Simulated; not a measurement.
Errors in the dipole moment

6 molecules of light elements (H to F); the dipole moment in D, computed less measured. Shapes, held fixed at every level: PBE0-D4/def2-TZVP. No vibrational averaging. Dipoles are compared by magnitude; molecules under 1 D, whose direction can flip, are left out. Programs: an electronic-structure code. Measured values: NIST CCCBDB.

Levels: A = PBE-D4/def2-TZVPP; B = B3LYP-D4/def2-TZVPP; C = wB97M-V/def2-TZVPP.

```
                      molecule  measured      A      B      C
       HOF (hypofluorous acid)      2.23  -0.35  -0.27  -0.27
       NOF (nitrosyl fluoride)      1.81  -0.55  -0.42  -0.36
           C2H3F (SMILES C=CF)      1.43  -0.23  -0.09  -0.09
C2H3F3 (1,1,1-trifluoroethane)      2.32  -0.18  -0.03  -0.04
            C2H5F (SMILES CCF)      1.96  -0.21  -0.09  -0.09
        C2H6O (dimethyl ether)      1.30  -0.20  -0.09  -0.08
```

(1) Sum up the errors.

Answers

(1) 
```
              level                    kind  mean error  mean absolute error  worst case
  PBE-D4/def2-TZVPP                     GGA      -0.287                0.287         NOF
B3LYP-D4/def2-TZVPP           global hybrid      -0.165                0.165         NOF
 wB97M-V/def2-TZVPP  range-separated hybrid      -0.155                0.155         NOF
```

On this set wB97M-V/def2-TZVPP has the smallest mean absolute error and PBE-D4/def2-TZVPP the largest. PBE-D4/def2-TZVPP is too low in 6 of 6; B3LYP-D4/def2-TZVPP is too low in 6 of 6; wB97M-V/def2-TZVPP is too low in 6 of 6. The tabulated values of HOF, NOF are in doubt (older tables, estimates, or at odds with other calculations) and kept here. Over the 4 molecules whose values aren't doubted the mean absolute errors are A 0.205; B 0.075; C 0.075. The smallest two are near a tie. The set is small.

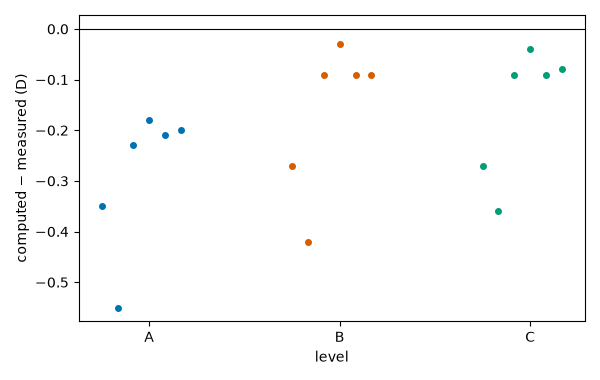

Errors of each level, one point a molecule.

Wall times with 3 to 9 atoms in the input: PBE-D4/def2-TZVPP single point (6 runs), 0.35 to 1.6 s each; B3LYP-D4/def2-TZVPP single point (6 runs), 0.41 to 2 s each; wB97M-V/def2-TZVPP single point (6 runs), 1 to 6.5 s each; PBE0-D4/def2-TZVP vibrational analysis (6 runs), 3.3 to 60 s each. They ran on 2 to 4 threads of AMD EPYC 7R13 or Arm Neoverse V1 (where recorded). This isn't a like-for-like benchmark. Some hosts were shared, so the times are rough. The program was a development build.
